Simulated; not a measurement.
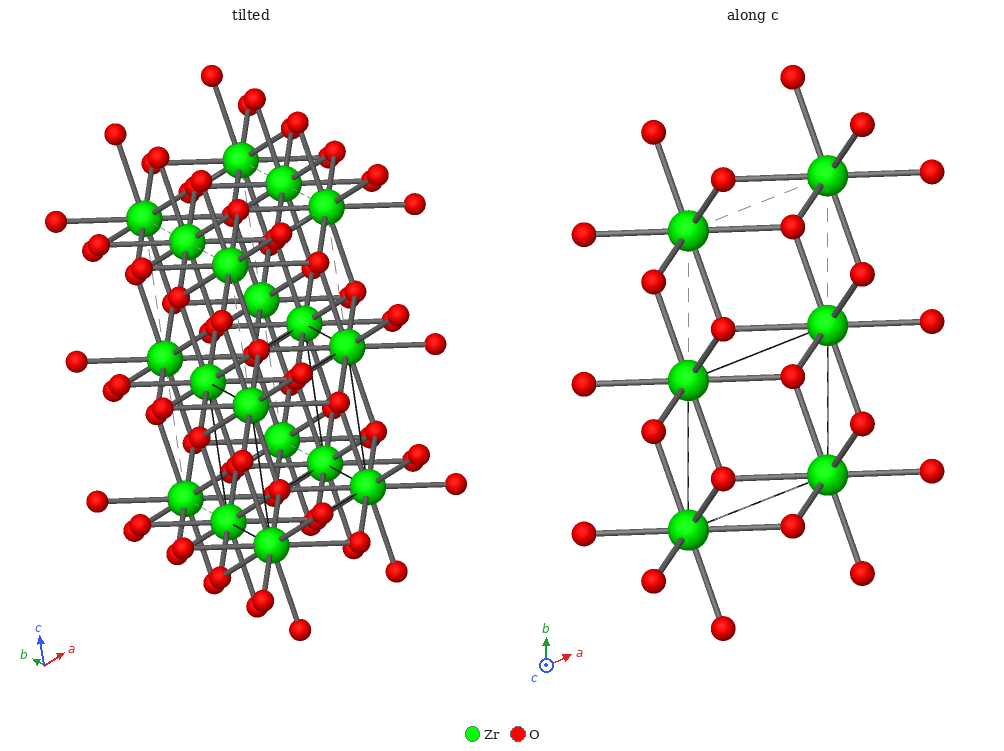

Crystal structure, ball-and-stick style, seen slightly off an axis and along the c axis. The solid frame is a single simulation cell within a 1×2×2 block. A few atoms beyond the faces are included.

Full input:
```yaml
crystal:
  lattice:
    - [0.0, 2.5447135857, 2.6465021292]
    - [2.5447135857, 0.0, 2.6465021292]
    - [2.5447135857, 2.5447135857, 0.0]
  atoms:
    - { symbol: Zr, position: [0.0, 0.0, 0.0] }
    - { symbol: O, position: [0.25, 0.25, 0.25] }
    - { symbol: O, position: [0.75, 0.75, 0.75] }
kpoints:
  mp_grid: { grid: [8, 8, 8] }
hamiltonian:
  xc: r2scan
scf:
  occupations: { method: fixed }
dielectric: {}
```
Run as:
```sh
dft run input.yaml --threads 2 --pin off --max-ram 20275MiB --backend cpu --events-out ev --progress --plain --runs-dir out
```

Setup: unnamed code, DFT, r2SCAN, plane waves, PAW; a cutoff energy of 500 eV, an 8×8×8 sampling of the Brillouin zone, no spin polarisation.

What is the electronic character?

Answer. An insulator at this level, with a gap of 3.40 eV, indirect; the smallest direct gap is 3.90 eV.

What is the mean of the ε∞ tensor's diagonal?

Answer. ε∞ averages 5.4.

The structure was taken from a structure type filled with these elements by a generator (whether the compound takes this form wasn't checked). The cell was then strained or its atoms displaced on purpose. The program was used for an electronic-structure calculation on it.

The run behind this (3 atoms in its input) took 32 s of wall time on 2 threads of AMD EPYC 7R13 (Zen 3), with a peak memory of 1 GiB. The host was shared with other jobs. The program was a development build.
